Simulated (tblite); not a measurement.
# FH8NOSi3: the cost of one run

Computed with tblite 0.8.0 and PySCF 2.14.0; each step states its level. No surroundings beyond the atoms listed, unless a continuum is named. Atoms count from 0, parts from 1.

### 1 Starting point

14 atoms, charge 0, multiplicity 1; geometry: distance geometry start.

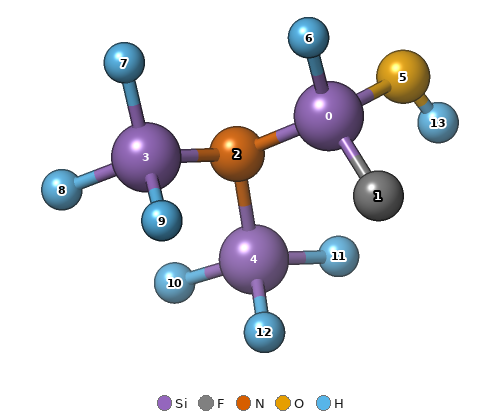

The starting geometry (silicon purple, fluorine grey, nitrogen orange, oxygen amber, hydrogen blue), atoms numbered.

### 2 Relaxing the cluster with GFN2-xTB

What the job is given:

```
{"job": {"kind": "relax", "xc": "GFN2-xTB", "basis": "xTB"}, "charge": 0, "multiplicity": 1}
Si    -1.321646     0.082222     0.474926
F     -1.953570     0.223956    -0.958662
N      0.322939    -0.081172     0.412653
Si     1.024567     1.427798     0.293656
Si     0.829988    -1.056244    -0.870111
O     -1.925670    -1.306890     1.150758
H     -1.775830     1.208399     1.332912
H      0.705071     2.241023     1.496010
H      2.511941     1.307537     0.261616
H      0.601867     2.143264    -0.931185
H      2.280401    -1.313702    -0.752208
H      0.130596    -2.373417    -0.790312
H      0.550743    -0.412430    -2.185841
H     -1.969146    -2.078482     0.578335
```

With the program's defaults for keys left out, this is: GFN2-xTB geometry optimisation, gas phase.

Command:

```
> OMP_NUM_THREADS=1 python cluster_run.py task.json out
```

This one command runs all jobs of the session in turn.

Q: Estimate the wall time of this first job on 1 thread of Arm Neoverse V1, shared host.

About 4.5 s.
